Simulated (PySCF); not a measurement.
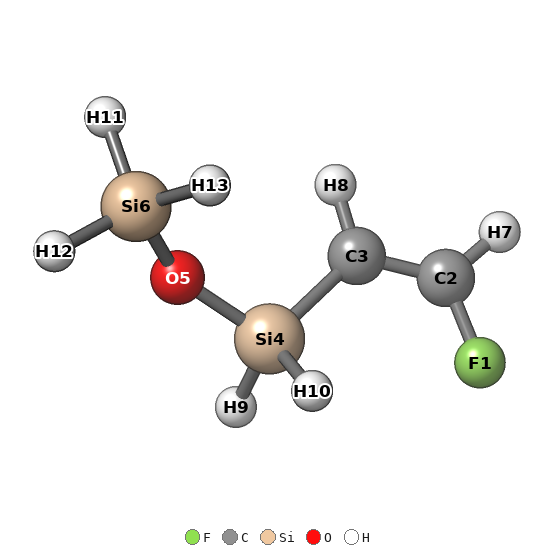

The geometry was computed by an optimisation with PBE0-D3(BJ)/def2-SVP. No frequency run is at hand to confirm it as a minimum. Method: delta-SCF UKS SCAN, pcX-2 on the ionised atom, pcseg-1 elsewhere, spin-free X2C (PySCF 2.14.0).

Give the core-electron binding energies (to vacuum; p and d levels without spin–orbit splitting) of F1 1s, C2 1s, C3 1s, Si4 1s, Si4 2p, O5 1s, Si6 1s, Si6 2p.

```json
{"atom": "F1", "level": "1s", "binding energy (eV)": "693.3"}
{"atom": "C2", "level": "1s", "binding energy (eV)": "293.1"}
{"atom": "C3", "level": "1s", "binding energy (eV)": "290.3"}
{"atom": "Si4", "level": "1s", "binding energy (eV)": "1847.4"}
{"atom": "Si4", "level": "2p", "binding energy (eV)": "107.6"}
{"atom": "O5", "level": "1s", "binding energy (eV)": "537.8"}
{"atom": "Si6", "level": "1s", "binding energy (eV)": "1847.5"}
{"atom": "Si6", "level": "2p", "binding energy (eV)": "107.8"}
```

Run time: the PySCF run behind this (13 atoms in its input) took 84 s of wall time on one thread of Arm Neoverse N1, with a peak memory of 0.61 GiB. The host was shared, so the time is rough.
